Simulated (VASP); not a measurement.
# Adsorption of H2O on Si(100), buckled dimers

Aim: how strongly H2O binds to Si(100), buckled dimers, and how it shifts the vacuum level. The molecule starts over a lower dimer atom site, upright.

Main program and level: VASP 6.6.1; PBE with D3(BJ); plane waves and PAW (Si, H), in the first sound run; inputs show where later runs differ.

## (1) Starting point

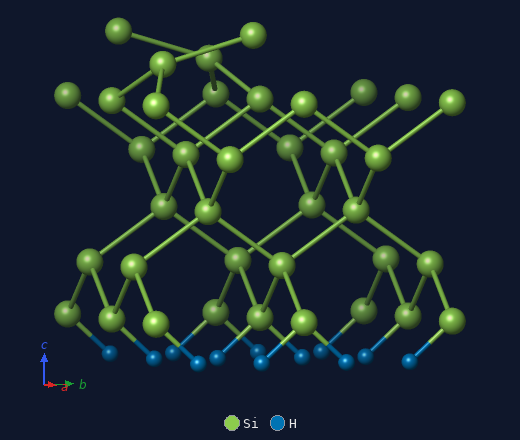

The cell as given, from the side, with the c axis up (silicon green, hydrogen blue). Some periodic images of atoms are drawn too.

The cell holds 32 atoms: 24 Si and 8 H. Its edges and angles: a = 7.707 Å, b = 7.707 Å, c = 25.112 Å, α = 90.0°, β = 90.0°, γ = 90.0°. It derives from Si. six layers of Si with buckled dimers on top and H below. Vacuum lies along c.

## (2) Surface relaxation

The free atoms relax, while those held by selective dynamics keep their cut positions.

Contents of INCAR:

```
SYSTEM = Si3H
PREC = Normal
ENCUT = 400
EDIFF = 1E-05
NELM = 120
ISMEAR = 0
SIGMA = 0.05
LREAL = Auto
ALGO = Fast
GGA = PE
IVDW = 12
LORBIT = 11
LWAVE = .FALSE.
LCHARG = .FALSE.
KPAR = 4
NCORE = 2
IBRION = 2
NSW = 40
ISIF = 2
EDIFFG = -0.03
POTIM = 0.4
MAXMIX = 40
IDIPOL = 3
LDIPOL = .TRUE.
DIPOL = 0.5 0.5 0.43
```

Contents of POSCAR:

```
Si3H
1.0
    7.7074639149      0.0000000000      0.0000000000
    0.0000000000      7.7074639149      0.0000000000
    0.0000000000      0.0000000000     25.1115790000
Si H
24 8
Selective dynamics
Direct
    0.0000000000      0.0000000000      0.3385995800  F F F
    0.5000000000      0.0000000000      0.3385995800  F F F
    0.0000000000      0.5000000000      0.3385995800  F F F
    0.5000000000      0.5000000000      0.3385995800  F F F
    0.2500000000      0.0000000000      0.3928574100  F F F
    0.7500000000      0.0000000000      0.3928574100  F F F
    0.2500000000      0.5000000000      0.3928574100  F F F
    0.7500000000      0.5000000000      0.3928574100  F F F
    0.2500000000      0.2500000000      0.4471152500  T T T
    0.7500000000      0.2500000000      0.4471152500  T T T
    0.2500000000      0.7500000000      0.4471152500  T T T
    0.7500000000      0.7500000000      0.4471152500  T T T
    0.0000000000      0.2500000000      0.5013730900  T T T
    0.5000000000      0.2500000000      0.5013730900  T T T
    0.0000000000      0.7500000000      0.5013730900  T T T
    0.5000000000      0.7500000000      0.5013730900  T T T
    0.0000000000      0.0000000000      0.5556309300  T T T
    0.5000000000      0.0000000000      0.5556309300  T T T
    0.0000000000      0.5000000000      0.5556309300  T T T
    0.5000000000      0.5000000000      0.5556309300  T T T
    0.2500000000      0.0973082700      0.6218354500  T T T
    0.7500000000      0.0973082700      0.5939598600  T T T
    0.2500000000      0.4026917300      0.5939598600  T T T
    0.7500000000      0.4026917300      0.6218354500  T T T
    0.0000000000      0.1430561400      0.2986670000  F F F
    0.0000000000      0.8569438600      0.2986670000  F F F
    0.5000000000      0.1430561400      0.2986670000  F F F
    0.5000000000      0.8569438600      0.2986670000  F F F
    0.0000000000      0.6430561400      0.2986670000  F F F
    0.0000000000      0.3569438600      0.2986670000  F F F
    0.5000000000      0.6430561400      0.2986670000  F F F
    0.5000000000      0.3569438600      0.2986670000  F F F
```

Contents of KPOINTS:

```
Automatic mesh
0
Gamma
3 3 1
0 0 0
```

The projector-augmented-wave data sets are Si and H (PBE family, release 64).

The run is started by

```console
mpirun -np 8 vasp_std
```

The log of the run:

```text
[banner, memory and clock lines left out]
running    8 mpi-ranks, on    1 nodes
 distrk:  each k-point on    2 cores,    4 groups
 distr:  one band on    2 cores,    1 groups

 POSCAR found type information on POSCAR SiH
 POSCAR found :  2 types and      32 ions
 LDA part: xc-table for (Slater+PW92), standard interpolation
 POSCAR, INCAR and KPOINTS ok, starting setup
 FFT: planning ... GRIDC
 FFT: planning ... GRID_SOFT
 FFT: planning ... GRID
 WAVECAR not read
 entering main loop
       N       E                     dE             d eps       ncg     rms          rms(c)
DAV:   1     0.474148608678E+03    0.47415E+03   -0.28948E+04   552   0.887E+02
DAV:   2    -0.963235330284E+02   -0.57047E+03   -0.55497E+03   768   0.180E+02
DAV:   3    -0.152393412382E+03   -0.56070E+02   -0.55422E+02   617   0.577E+01
DAV:   4    -0.154706393132E+03   -0.23130E+01   -0.23029E+01   856   0.132E+01
DAV:   5    -0.154764856424E+03   -0.58463E-01   -0.58406E-01   792   0.216E+00    0.189E+01
RMM:   6    -0.150866133171E+03    0.38987E+01   -0.35184E+00   554   0.371E+00    0.111E+01
RMM:   7    -0.149442587830E+03    0.14235E+01   -0.55336E+00   558   0.538E+00    0.154E+00
RMM:   8    -0.149432931646E+03    0.96562E-02   -0.59293E-01   591   0.232E+00    0.905E-01
RMM:   9    -0.149403612882E+03    0.29319E-01   -0.24280E-01   574   0.127E+00    0.313E-01
RMM:  10    -0.149405124931E+03   -0.15120E-02   -0.53783E-02   680   0.626E-01    0.294E-01
RMM:  11    -0.149404672190E+03    0.45274E-03   -0.75975E-03   610   0.264E-01    0.155E-01
RMM:  12    -0.149403783378E+03    0.88881E-03   -0.47060E-03   569   0.181E-01    0.537E-02
RMM:  13    -0.149405312533E+03   -0.15292E-02   -0.20407E-03   595   0.110E-01    0.368E-02
RMM:  14    -0.149407010832E+03   -0.16983E-02   -0.73804E-04   561   0.716E-02    0.286E-02
RMM:  15    -0.149407746004E+03   -0.73517E-03   -0.32315E-04   571   0.439E-02    0.115E-02
RMM:  16    -0.149408423467E+03   -0.67746E-03   -0.10021E-04   484   0.283E-02    0.993E-03
RMM:  17    -0.149408611525E+03   -0.18806E-03   -0.37052E-05   405   0.168E-02    0.580E-03
RMM:  18    -0.149408818872E+03   -0.20735E-03   -0.24195E-05   376   0.117E-02    0.324E-03
RMM:  19    -0.149408868713E+03   -0.49841E-04   -0.49989E-06   334   0.675E-03    0.226E-03
RMM:  20    -0.149408967932E+03   -0.99219E-04   -0.83056E-06   344   0.631E-03    0.139E-03
RMM:  21    -0.149408989432E+03   -0.21500E-04   -0.14968E-06   267   0.371E-03    0.925E-04
RMM:  22    -0.149409017782E+03   -0.28350E-04   -0.20592E-06   244   0.341E-03    0.572E-04
RMM:  23    -0.149409028286E+03   -0.10504E-04   -0.77293E-07   186   0.269E-03    0.306E-04
RMM:  24    -0.149409030378E+03   -0.20914E-05   -0.19261E-07   157   0.237E-03
   1 F= -.15565738E+03 E0= -.15565691E+03  d E =-.155657E+03
 curvature:   0.00 expect dE= 0.000E+00 dE for cont linesearch  0.000E+00
 trial: gam= 0.00000 g(F)=  0.453E+00 g(S)=  0.000E+00 ort = 0.000E+00 (trialstep = 0.100E+01)
 search vector abs. value=  0.453E+00
 bond charge predicted
       N       E                     dE             d eps       ncg     rms          rms(c)
DAV:   1    -0.149826365661E+03   -0.41734E+00   -0.43331E+00   616   0.529E+00    0.940E-01
RMM:   2    -0.149831225960E+03   -0.48603E-02   -0.22695E-01   556   0.151E+00    0.444E-01
RMM:   3    -0.149839966947E+03   -0.87410E-02   -0.54174E-02   584   0.779E-01    0.190E-01
RMM:   4    -0.149840483740E+03   -0.51679E-03   -0.13952E-02   627   0.392E-01    0.121E-01
RMM:   5    -0.149841426643E+03   -0.94290E-03   -0.27357E-03   619   0.170E-01    0.457E-02
RMM:   6    -0.149841465195E+03   -0.38552E-04   -0.77219E-04   632   0.881E-02    0.314E-02
RMM:   7    -0.149841528103E+03   -0.62908E-04   -0.22183E-04   556   0.394E-02    0.109E-02
RMM:   8    -0.149841566198E+03   -0.38095E-04   -0.52351E-05   428   0.194E-02    0.576E-03
RMM:   9    -0.149841609965E+03   -0.43767E-04   -0.12860E-05   355   0.109E-02    0.319E-03
RMM:  10    -0.149841618090E+03   -0.81258E-05   -0.95067E-06   352   0.787E-03
   2 F= -.15606195E+03 E0= -.15606182E+03  d E =-.404572E+00
[... from here on, the cycles between the ionic steps are left out ...]
   3 F= -.15644356E+03 E0= -.15644339E+03  d E =-.786181E+00
   4 F= -.15648514E+03 E0= -.15648494E+03  d E =-.827760E+00
   5 F= -.15648985E+03 E0= -.15648965E+03  d E =-.832469E+00
   6 F= -.15661117E+03 E0= -.15661092E+03  d E =-.121321E+00
   7 F= -.15664120E+03 E0= -.15664096E+03  d E =-.151352E+00
   8 F= -.15670484E+03 E0= -.15670458E+03  d E =-.636446E-01
   9 F= -.15671751E+03 E0= -.15671721E+03  d E =-.763076E-01
  10 F= -.15673806E+03 E0= -.15673796E+03  d E =-.205539E-01
  11 F= -.15674466E+03 E0= -.15674463E+03  d E =-.271522E-01
  12 F= -.15675150E+03 E0= -.15675149E+03  d E =-.683601E-02
  13 F= -.15675168E+03 E0= -.15675167E+03  d E =-.701916E-02
  14 F= -.15675499E+03 E0= -.15675499E+03  d E =-.331463E-02
  15 F= -.15675499E+03 E0= -.15675499E+03  d E =-.331507E-02
  16 F= -.15675679E+03 E0= -.15675678E+03  d E =-.179262E-02
  17 F= -.15675721E+03 E0= -.15675719E+03  d E =-.221229E-02
 curvature:  -3.38 expect dE=-0.170E-02 dE for cont linesearch -0.218E-05
 trial: gam= 0.42143 g(F)=  0.503E-03 g(S)=  0.000E+00 ort = 0.334E-04 (trialstep = 0.275E+01)
 search vector abs. value=  0.838E-03
 bond charge predicted
       N       E                     dE             d eps       ncg     rms          rms(c)
DAV:   1    -0.150539952655E+03   -0.95532E-04   -0.44948E-02   562   0.587E-01    0.795E-02
RMM:   2    -0.150540053923E+03   -0.10127E-03   -0.19232E-03   554   0.145E-01    0.739E-02
RMM:   3    -0.150539872904E+03    0.18102E-03   -0.56323E-04   594   0.773E-02    0.495E-02
RMM:   4    -0.150540095045E+03   -0.22214E-03   -0.14187E-04   565   0.408E-02    0.201E-02
RMM:   5    -0.150540102023E+03   -0.69780E-05   -0.37961E-05   419   0.217E-02
  18 F= -.15675783E+03 E0= -.15675781E+03  d E =-.626517E-03
 trial-energy change:   -0.000627  1 .order   -0.000761   -0.001422   -0.000100
 step:   2.9564(harm=  2.9564)  dis= 0.00281  next Energy=  -156.757971 (dE=-0.765E-03)
 reached required accuracy - stopping structural energy minimisation
```

Run time: 9.9 min. Hardware: 8 MPI ranks of Intel Xeon Platinum 8488C (Sapphire Rapids), shared host; peak memory 3.7 GiB.

The logs omit lines about the potential files and the build; timing stands in the text.

Parts of OUTCAR (step 2):

```text
ion  position               nearest neighbor table
   1  0.000  0.000  0.339-  25 1.49  26 1.49   5 2.36   6 2.36
   2  0.500  0.000  0.339-  27 1.49  28 1.49   5 2.36   6 2.36
   3  0.000  0.500  0.339-  29 1.49  30 1.49   7 2.36   8 2.36
   4  0.500  0.500  0.339-  31 1.49  32 1.49   7 2.36   8 2.36
   5  0.250  0.000  0.393-   1 2.36   2 2.36   9 2.36  11 2.36
   6  0.750  0.000  0.393-   1 2.36   2 2.36  10 2.36  12 2.36
   7  0.250  0.500  0.393-   3 2.36   4 2.36   9 2.36  11 2.36
   8  0.750  0.500  0.393-   3 2.36   4 2.36  10 2.36  12 2.36
   9  0.250  0.250  0.447-  13 2.36  14 2.36   5 2.36   7 2.36
  10  0.750  0.250  0.447-  13 2.36  14 2.36   6 2.36   8 2.36
  11  0.250  0.750  0.447-  15 2.36  16 2.36   5 2.36   7 2.36
  12  0.750  0.750  0.447-  15 2.36  16 2.36   6 2.36   8 2.36
  13  0.000  0.250  0.501-   9 2.36  10 2.36  17 2.36  19 2.36
  14  0.500  0.250  0.501-   9 2.36  10 2.36  18 2.36  20 2.36
  15  0.000  0.750  0.501-  11 2.36  12 2.36  17 2.36  19 2.36
  16  0.500  0.750  0.501-  11 2.36  12 2.36  18 2.36  20 2.36
  17  0.000  0.000  0.556-  22 2.28  15 2.36  13 2.36  21 2.65
  18  0.500  0.000  0.556-  22 2.28  16 2.36  14 2.36  21 2.65
  19  0.000  0.500  0.556-  23 2.28  15 2.36  13 2.36  24 2.65
  20  0.500  0.500  0.556-  23 2.28  16 2.36  14 2.36  24 2.65
  21  0.250  0.097  0.622-  23 2.46  18 2.65  17 2.65
  22  0.750  0.097  0.594-  17 2.28  18 2.28  24 2.46
  23  0.250  0.403  0.594-  19 2.28  20 2.28  21 2.46
  24  0.750  0.403  0.622-  22 2.46  20 2.65  19 2.65
  25  0.000  0.143  0.299-   1 1.49
  26  0.000  0.857  0.299-   1 1.49
  27  0.500  0.143  0.299-   2 1.49
  28  0.500  0.857  0.299-   2 1.49
  29  0.000  0.643  0.299-   3 1.49
  30  0.000  0.357  0.299-   3 1.49
  31  0.500  0.643  0.299-   4 1.49
  32  0.500  0.357  0.299-   4 1.49

  LATTYP: Found a simple tetragonal cell.
 ALAT       =     7.7074639149
 C/A-ratio  =     3.2580858344

 Subroutine GETGRP returns: Found  4 space group operations
 (whereof  1 operations were pure point group operations)

The static configuration has the point symmetry C_1 .
 The point group associated with its full space group is C_2v.

 Found      4 irreducible k-points:

   k-points           NKPTS =      4   k-points in BZ     NKDIM =      4   number of bands    NBANDS=     69

   dimension x,y,z NGX =    40 NGY =   40 NGZ =  126
   dimension x,y,z NGXF=    80 NGYF=   80 NGZF=  252

   ENCUT  =  400.0 eV  29.40 Ry    5.42 a.u.  12.57 12.57 40.95*2*pi/ulx,y,z

   NELECT =     104.0000    total number of electrons

 k-points in reciprocal lattice and weights: Automatic mesh
   0.00000000  0.00000000  0.00000000       0.111
   0.33333333  0.00000000  0.00000000       0.222
   0.00000000  0.33333333  0.00000000       0.222
   0.33333333  0.33333333  0.00000000       0.444

 Edisp (eV)   -6.21735

 dipolmoment           0.000000      0.000000      0.029051 electrons x Angstroem

 average (electrostatic) potential at core
       1 -89.9642       2 -89.9642       3 -89.9642       4 -89.9642       5 -90.3141
       6 -90.3324       7 -90.3324       8 -90.3141       9 -90.2366      10 -90.2366
      11 -90.5632      12 -90.5632      13 -90.4014      14 -90.4014      15 -90.6319
      16 -90.6319      17 -90.4909      18 -90.4909      19 -90.4909      20 -90.4909
      21 -90.0573      22 -90.9298      23 -90.9298      24 -90.0573      25 -37.6414
      26 -37.5586      27 -37.6414      28 -37.5586      29 -37.5586      30 -37.6414
      31 -37.5586      32 -37.6414

 E-fermi :  -1.4360

 k-point     1 :       0.0000    0.0000    0.0000
  band No.  band energies     occupation
    ...
     48      -2.2028      2.00000
     49      -2.0956      2.00000
     50      -2.0567      2.00000
     51      -1.8232      2.00000
     52      -1.8102      2.00000
     53      -1.3223      0.00130
     54      -0.4879      0.00000
     55      -0.4006      0.00000
     56      -0.3194      0.00000
     57      -0.0938      0.00000
    ...

 k-point     2 :       0.3333    0.0000    0.0000
  band No.  band energies     occupation
    ...
     48      -2.5315      2.00000
     49      -2.1798      2.00000
     50      -2.1100      2.00000
     51      -1.9926      2.00000
     52      -1.6492      2.00000
     53      -0.7025      0.00000
     54      -0.5598      0.00000
     55       0.1008      0.00000
     56       0.2858      0.00000
     57       0.4983      0.00000
    ...

 k-point     3 :       0.0000    0.3333    0.0000
  band No.  band energies     occupation
    ...
     48      -2.3254      2.00000
     49      -2.0774      2.00000
     50      -1.8978      2.00000
     51      -1.7665      2.00000
     52      -1.7097      2.00000
     53      -1.2042      0.00000
     54      -0.4764      0.00000
     55       0.0976      0.00000
     56       0.2573      0.00000
     57       0.3693      0.00000
    ...

 Edisp (eV)   -6.21773

  Total      -4.44447     5.47189    -5.55501     0.00000     0.00000     0.00000
  in kB      -4.77346     5.87693    -5.96621     0.00000     0.00000     0.00000
  external pressure =       -1.62 kB  Pullay stress =        0.00 kB

  energy-cutoff  :      400.00
  volume of cell :     1491.75
      direct lattice vectors                 reciprocal lattice vectors
     7.707463915  0.000000000  0.000000000     0.129744364  0.000000000  0.000000000
     0.000000000  7.707463915  0.000000000     0.000000000  0.129744364  0.000000000
     0.000000000  0.000000000 25.111579000     0.000000000  0.000000000  0.039822267

 POSITION                                       TOTAL-FORCE (eV/Angst)
 -----------------------------------------------------------------------------------
      0.00000      0.00000      8.50277         0.002409     -0.158417     -0.316181
      3.85373      0.00000      8.50277        -0.002409     -0.158417     -0.316181
      0.00000      3.85373      8.50277        -0.002409      0.158417     -0.316181
      3.85373      3.85373      8.50277         0.002409      0.158417     -0.316181
      1.92687      0.00000      9.86527        -0.000000     -0.465068     -0.308440
      5.78060      0.00000      9.86527        -0.000000     -0.299725     -0.293438
      1.92687      3.85373      9.86527        -0.000000      0.299725     -0.293438
      5.78060      3.85373      9.86527        -0.000000      0.465068     -0.308440
      1.92687      1.91810     11.14788        -0.000000     -0.005080      0.013730
      5.78060      1.93563     11.14788        -0.000000      0.005080      0.013730
      1.92687      5.77062     11.29257        -0.000000      0.003876     -0.013234
      5.78060      5.79058     11.29257        -0.000000     -0.003876     -0.013234
      0.00000      1.92687     12.45918        -0.000000      0.000000     -0.002931
      3.85373      1.92687     12.45918        -0.000000      0.000000     -0.002931
      0.00000      5.78060     12.70341        -0.000000      0.000000      0.014130
      3.85373      5.78060     12.70341        -0.000000      0.000000      0.014130
      0.11581      0.09372     13.97354        -0.006626      0.001362     -0.005638
      3.73792      0.09372     13.97354         0.006626      0.001362     -0.005638
      7.59165      3.76001     13.97354         0.006626     -0.001362     -0.005638
      3.96955      3.76001     13.97354        -0.006626     -0.001362     -0.005638
      1.92687      0.62533     15.44296        -0.000000      0.005107     -0.016749
      5.78060      0.97603     14.71854        -0.000000     -0.011088     -0.013625
      1.92687      2.87771     14.71854        -0.000000      0.011088     -0.013625
      5.78060      3.22840     15.44296        -0.000000     -0.005107     -0.016749
      0.00000      1.10260      7.50000         0.005144      0.112614      0.332826
      0.00000      6.60486      7.50000        -0.011112     -0.092552      0.299272
      3.85373      1.10260      7.50000        -0.005144      0.112614      0.332826
      3.85373      6.60486      7.50000         0.011112     -0.092552      0.299272
      0.00000      4.95633      7.50000         0.011112      0.092552      0.299272
      0.00000      2.75113      7.50000        -0.005144     -0.112614      0.332826
      3.85373      4.95633      7.50000        -0.011112      0.092552      0.299272
      3.85373      2.75113      7.50000         0.005144     -0.112614      0.332826
 -----------------------------------------------------------------------------------
    total drift:                                0.000000     -0.000000      0.089259

  FREE ENERGIE OF THE ION-ELECTRON SYSTEM (eV)
  ---------------------------------------------------
  free  energy   TOTEN  =      -156.7578326749 eV

  energy  without entropy=     -156.7577951899  energy(sigma->0) =     -156.75781393

 reached required accuracy - stopping structural energy minimisation

 vacuum level on the upper side and lower side of the slab         3.552         3.458

 total charge
# of ion       s       p       d       tot
------------------------------------------
    1        0.744   0.996   0.000   1.740
    2        0.744   0.996   0.000   1.740
    3        0.744   0.996   0.000   1.740
    4        0.744   0.996   0.000   1.740
    5        0.745   0.949   0.000   1.694
    6        0.745   0.948   0.000   1.693
    7        0.745   0.948   0.000   1.693
    8        0.745   0.949   0.000   1.694
    9        0.754   0.967   0.000   1.721
   10        0.754   0.967   0.000   1.721
   11        0.750   0.906   0.000   1.656
   12        0.750   0.906   0.000   1.656
   13        0.763   0.918   0.000   1.681
   14        0.763   0.918   0.000   1.681
   15        0.749   0.903   0.000   1.653
   16        0.749   0.903   0.000   1.653
   17        0.757   0.904   0.000   1.661
   18        0.757   0.904   0.000   1.661
   19        0.757   0.904   0.000   1.661
   20        0.757   0.904   0.000   1.661
   21        0.824   0.811   0.000   1.635
   22        0.812   0.813   0.000   1.625
   23        0.812   0.813   0.000   1.625
   24        0.824   0.811   0.000   1.635
   25        0.569   0.016   0.000   0.585
   26        0.570   0.016   0.000   0.586
   27        0.569   0.016   0.000   0.585
   28        0.570   0.016   0.000   0.586
   29        0.570   0.016   0.000   0.586
   30        0.569   0.016   0.000   0.585
   31        0.570   0.016   0.000   0.586
   32        0.569   0.016   0.000   0.585
--------------------------------------------------
tot         22.847  22.158   0.000  45.005

[... 1 further part left out ...]
```

The gap is read on the k-mesh alone, so it is an upper bound where the band edges lie off the mesh. The run keeps the 4 symmetry operations of its start, so it cannot find a distortion of lower symmetry.

(Part 1 of 11 ends here.)

[Lines on the potential files, build, host, timing and source positions are cut from VASP's logs without a mark.]

[Logs are printed without paths, hosts, clocks, repeated set-up lines and the standing remarks that a program may print on its own settings, such as how far it seeks lower states.]

[Hosts, paths, dates, database ids (printed as entryN), source tags and the programs' standing remarks are cut or masked in the printed files.]

[Runs that stopped without an error message from VASP are left out.]

[In band tables of VASP the shares of atoms and orbitals are scaled to a sum of 1 inside the atoms' spheres.]
